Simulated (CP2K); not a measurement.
# CH4FSi (SMILES C[SiH]F): GFN2-xTB

Aim: the vertical electron affinity of CH4FSi at GFN2-xTB, from 2 runs. 

The results are computed with CP2K 2026.2.

3 further runs of the same task are left out: 1 that didn't finish, 2 set aside as unsound or not needed.

## Step 1: The structure to begin with

CH4FSi has 7 atoms, charge 0, and is taken as a doublet. As SMILES, `C[SiH]F`. The shape is that of a PBE0-D4/def2-TZVP optimisation.

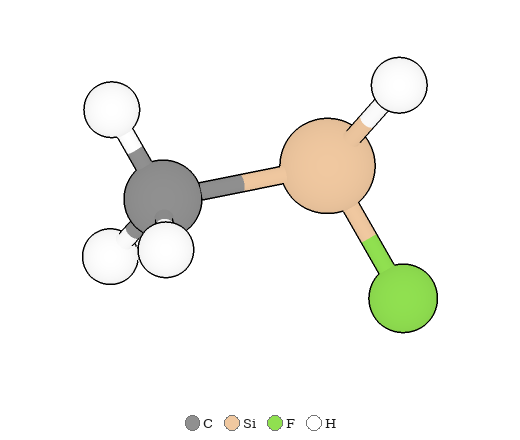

The structure, seen from a chosen angle (carbon grey, silicon light orange, fluorine green, hydrogen white).

## Step 2: A single-point energy at GFN2-xTB

The input, calc.inp:

```
&GLOBAL
  PROJECT_NAME calc
  RUN_TYPE ENERGY
  PRINT_LEVEL MEDIUM
&END GLOBAL
&FORCE_EVAL
  METHOD Quickstep
  &DFT
    MULTIPLICITY 2
    UKS T
    &QS
      METHOD XTB
      EPS_DEFAULT 1.0E-10
      &XTB
        GFN_TYPE TBLITE
        &TBLITE
          METHOD GFN2
        &END TBLITE
        CHECK_ATOMIC_CHARGES F
      &END XTB
    &END QS
    &POISSON
      PERIODIC NONE
      POISSON_SOLVER ANALYTIC
    &END POISSON
    &SCF
      SCF_GUESS ATOMIC
      EPS_SCF 1.0E-07
      MAX_SCF 150
      ADDED_MOS 2
      &DIAGONALIZATION
        ALGORITHM STANDARD
      &END DIAGONALIZATION
      &MIXING
        METHOD DIRECT_P_MIXING
        ALPHA 0.4
      &END MIXING
      &SMEAR ON
        METHOD FERMI_DIRAC
        ELECTRONIC_TEMPERATURE [K] 300
        FIXED_MAGNETIC_MOMENT 1.0
      &END SMEAR
    &END SCF
    &PRINT
      &MOMENTS
        PERIODIC F
        REFERENCE COM
        MAX_MOMENT 1
      &END MOMENTS
      &MO ON
        ENERGIES T
        OCCUPATION_NUMBERS T
        NDIGITS 6
        &EACH
          QS_SCF 0
        &END EACH
        ADD_LAST NUMERIC
      &END MO
      &HIRSHFELD OFF
      &END HIRSHFELD
    &END PRINT
  &END DFT
  &SUBSYS
    &CELL
      ABC 19.5 19.1 17.8
      PERIODIC NONE
    &END CELL
    &COORD
      C     -0.653500     0.389500    -0.298000
      Si     0.917400    -0.594100    -0.104100
      F      0.640700    -1.812800     0.909600
      H     -1.444900    -0.207800    -0.754100
      H     -0.470200     1.260900    -0.931700
      H     -1.000700     0.738300     0.679600
      H      2.011300     0.226000     0.498700
    &END COORD
    &TOPOLOGY
      &CENTER_COORDINATES
      &END CENTER_COORDINATES
    &END TOPOLOGY
  &END SUBSYS
&END FORCE_EVAL
```

Run with:

```console
$ OMP_NUM_THREADS=1 cp2k.psmp calc.inp > calc.out
```

Standard output:

```text
CP2K| version string:                                       CP2K version 2026.2
[...]
 GLOBAL| Method name                                                        CP2K
[...]
 GLOBAL| Run type                                                         ENERGY
[...]
                             - Atoms:                                          7
[...]
                             - Spherical basis functions:                     21
[...]
 Number of electrons:                                                         10
[...]
  *** SCF run converged in    16 steps ***
[...]
  Fermi energy:                                                -0.25955224848495
[...]
 TB_DIPOLE| Moment [Debye]          0.56990294       0.89619346      -1.43693332
 TB_DIPOLE| Derivative [a.u.]       0.00000000       0.00000000       0.00000000
[...]
 ENERGY| Total FORCE_EVAL ( QS ) energy [hartree]            -10.636891579266821
[...]
```

Run time: 0.95 s. Hardware: 1 thread of INTEL XEON PLATINUM 8581C at 2.10GHz (Emerald Rapids), shared host; peak memory 0.23 GiB.

## Step 3: The singlet anion

The input, qs.inp:

```
&GLOBAL
  PROJECT qs
  RUN_TYPE ENERGY
  PRINT_LEVEL MEDIUM
&END GLOBAL
&FORCE_EVAL
  METHOD QUICKSTEP
  &DFT
    CHARGE -1
    MULTIPLICITY 1
    &QS
      METHOD XTB
      EPS_DEFAULT 1.0E-10
      &XTB
        GFN_TYPE TBLITE
        &TBLITE
          METHOD GFN2
        &END TBLITE
        CHECK_ATOMIC_CHARGES F
      &END XTB
    &END QS
    &POISSON
      PERIODIC NONE
      POISSON_SOLVER ANALYTIC
    &END POISSON
    &SCF
      SCF_GUESS ATOMIC
      EPS_SCF 1.0E-07
      MAX_SCF 150
      ADDED_MOS 2
      &DIAGONALIZATION
        ALGORITHM STANDARD
      &END DIAGONALIZATION
      &MIXING
        METHOD DIRECT_P_MIXING
        ALPHA 0.4
      &END MIXING
      &SMEAR ON
        METHOD FERMI_DIRAC
        ELECTRONIC_TEMPERATURE [K] 300
      &END SMEAR
    &END SCF
    &PRINT
      &MOMENTS
        PERIODIC F
        REFERENCE COM
        MAX_MOMENT 1
      &END MOMENTS
      &MO ON
        ENERGIES T
        OCCUPATION_NUMBERS T
        NDIGITS 6
        &EACH
          QS_SCF 0
        &END EACH
        ADD_LAST NUMERIC
      &END MO
      &HIRSHFELD OFF
      &END HIRSHFELD
    &END PRINT
  &END DFT
  &SUBSYS
    &CELL
      ABC [angstrom] 19.5 19.1 17.8
      PERIODIC NONE
    &END CELL
    &COORD
      C     -0.653500     0.389500    -0.298000
      Si     0.917400    -0.594100    -0.104100
      F      0.640700    -1.812800     0.909600
      H     -1.444900    -0.207800    -0.754100
      H     -0.470200     1.260900    -0.931700
      H     -1.000700     0.738300     0.679600
      H      2.011300     0.226000     0.498700
    &END COORD
    &TOPOLOGY
      &CENTER_COORDINATES
      &END CENTER_COORDINATES
    &END TOPOLOGY
  &END SUBSYS
&END FORCE_EVAL
```

Run with:

```console
$ OMP_NUM_THREADS=1 cp2k.psmp -i qs.inp > qs.out 2>&1
```

Standard output:

```text
CP2K| version string:                                       CP2K version 2026.2
[...]
 GLOBAL| Method name                                                        CP2K
[...]
 GLOBAL| Run type                                                         ENERGY
[...]
                             - Atoms:                                          7
[...]
                             - Spherical basis functions:                     21
[...]
 Number of electrons:                                                         20
[...]
  *** SCF run converged in    14 steps ***
[...]
  Fermi energy:                                                 0.07558902845904
[...]
 TB_DIPOLE| Moment [Debye]          0.40048641      -1.58046377      -0.99016707
 TB_DIPOLE| Derivative [a.u.]       0.00000000       0.00000000       0.00000000
[...]
 ENERGY| Total FORCE_EVAL ( QS ) energy [hartree]            -10.797568540773582
[...]
```

It took 0.89 s on 1 thread of INTEL XEON PLATINUM 8581C at 2.10GHz (Emerald Rapids), shared host; peak memory 0.23 GiB.

## Step 4: Results

At GFN2-xTB:

```
                                                 quantity          value
                             doublet CH4FSi: total energy   -10.63689 Eh
doublet CH4FSi: dipole moment (from atomic charges alone)         1.79 D
       doublet CH4FSi: HOMO energy (highest over α and β)       -8.27 eV
        doublet CH4FSi: LUMO energy (lowest over α and β)       -7.65 eV
                        doublet CH4FSi: dispersion energy   -7.41 kJ/mol
                              singlet anion: total energy   -10.79757 Eh
                               singlet anion: HOMO energy       -1.19 eV
                               singlet anion: LUMO energy        2.95 eV
                             singlet anion: HOMO–LUMO gap        4.14 eV
                         singlet anion: dispersion energy  -11.38 kJ/mol
        vertical electron affinity (to the singlet anion)       4.372 eV
```

What this shows: At fixed nuclei the extra electron is bound by 4.37 eV (101 kcal/mol). A minimal valence basis can't be trusted even for the sign of an electron affinity. No empirical shift is applied, and without it xTB methods put this difference several eV too high. The dipole (doublet CH4FSi) comes from point charges on the atoms alone, without atomic dipoles, so it is partial.
